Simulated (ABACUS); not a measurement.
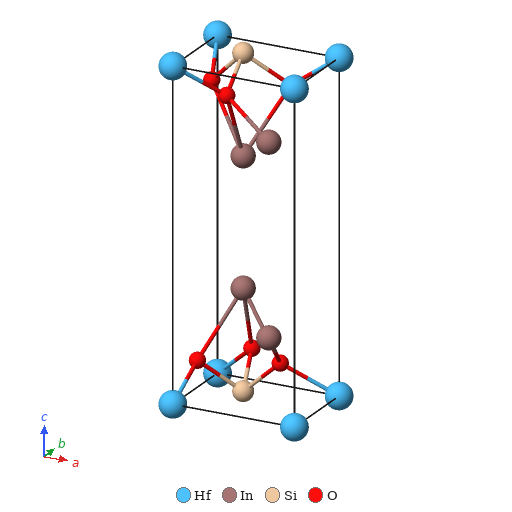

System: HfIn₄SiO₆, space group P312 (No. 149) (cell built by us, not taken from a database). The picture shows the conventional cell.

Input of the run:
```
INPUT_PARAMETERS
suffix              HfIn4SiO6
calculation         scf
basis_type          lcao
pseudo_dir          ./
orbital_dir         ./
symmetry            0
dft_functional      pbe
ecutwfc             132
pseudo_rcut         7
nspin               4
nbands              180
ks_solver           genelpa
smearing_method     fd
smearing_sigma      0.00367493
scf_thr             1e-07
scf_nmax            100
mixing_type         broyden
mixing_beta         0.4
cal_force           1
cal_stress          1
noncolin            0
lspinorb            1
out_mul             1
```

Launched with:
```bash
OMP_NUM_THREADS=1 mpirun -np 4 abacus > log
```

Method: DFT in plane waves or numerical atomic orbitals with pseudopotentials, spinors without magnetism; energies at scaled volumes of the given cell, shape and fractions fixed, counted from the fit's minimum, third-order Birch-Murnaghan fit (ABACUS 3.10.1). Level: PBE, spin-orbit coupling, no spin polarisation.

- k mesh: 4×4×2
- occupations: Fermi–Dirac
- smearing width: 0.05 eV
- potentials: PseudoDojo NC FR 0.4 PBE stringent
- wave cutoff: 1796 eV
- density cutoff: 7184 eV
- program settings: basis DZP

What does the calculation give for the energy against volume? The volume takes the values 19.95, 20.80, 21.65, 22.50 Å³/atom.

A third-order Birch–Murnaghan fit gives V0 = 21.51 Å³/atom, B0 = 80.1 GPa and B′ = 4.4. The energy is 32.33 meV/atom at volume 19.95 Å³/atom and 10.47 meV/atom at 22.50 Å³/atom; the lowest computed point is at volume 21.65 Å³/atom (0.22 meV/atom), and no other minimum shows among the points.

```
volume (Å³/atom)  energy (meV/atom)
           19.95              32.33
           20.80               6.22
           21.65               0.22
           22.50              10.47
```

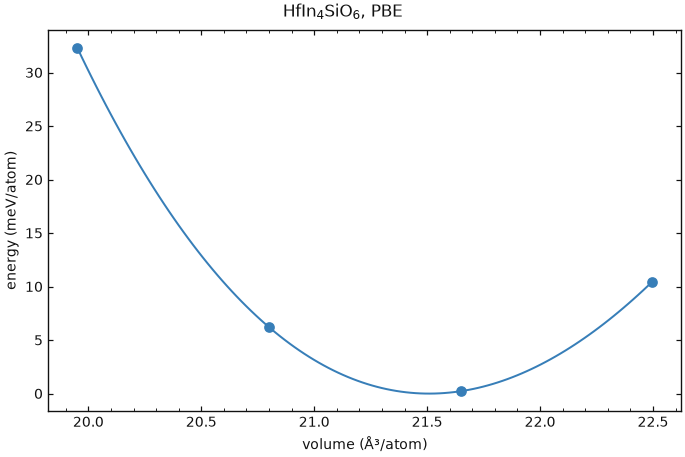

Limits of the calculation: home made orbitals; shape and atomic fractions are frozen while scaling, which makes layered, chain and framework solids too stiff.

Cost: 5 timed runs behind this (PBE equation of state with spin-orbit coupling; inputs of 12 atoms) took 2.3 to 9.8 min of wall time each (median 2.5 min), on 4 MPI ranks of Intel Xeon 6975P-C (Granite Rapids). The hosts were shared, so the times are rough.
